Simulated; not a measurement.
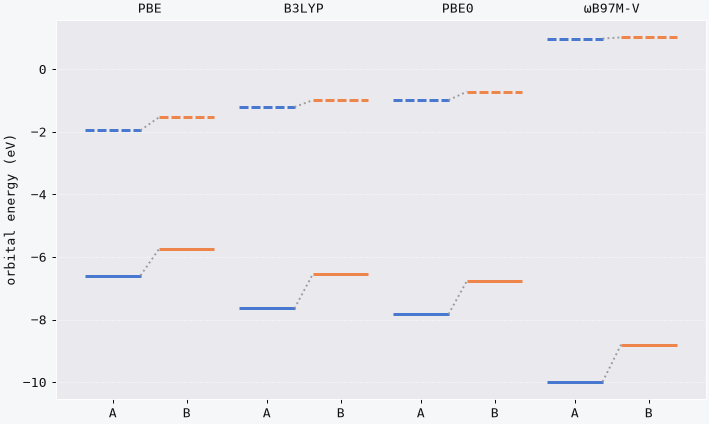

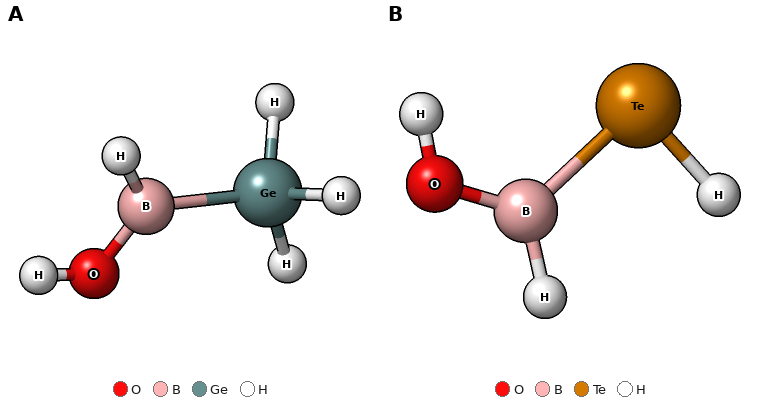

One change: A, BGeH₅O (SMILES O[BH][GeH3]), becomes B, BH₃TeO (SMILES OB[TeH]). GeH₃ on B is replaced by TeH. HOMO (solid) and LUMO (dashed) computed in def2-TZVPP at PBE0-D4/def2-TZVP geometries, both minima by their frequencies, gas phase. Empty levels above zero depend strongly on the basis.

> What does the change do to HOMO and LUMO?

PBE: the HOMO rises by 0.85 eV, the LUMO rises by 0.41 eV, and the separation goes from 4.64 to 4.21 eV. B3LYP: the HOMO rises by 1.11 eV, the LUMO rises by 0.22 eV, and the separation goes from 6.44 to 5.55 eV. PBE0: the HOMO rises by 1.07 eV, the LUMO rises by 0.27 eV, and the separation goes from 6.84 to 6.04 eV. ωB97M-V: the HOMO rises by 1.19 eV, the LUMO rises by 0.04 eV, and the separation goes from 10.97 to 9.82 eV.

> Do the functionals agree on the effect?

They agree on the direction for both levels; the HOMO shift lies between 0.85 and 1.19 eV and the LUMO shift between 0.04 and 0.41 eV, while the separations themselves differ by up to 6.3 eV between functionals.

Note: core potentials past krypton; spin-orbit coupling is left out, and with Te it can shift these values.
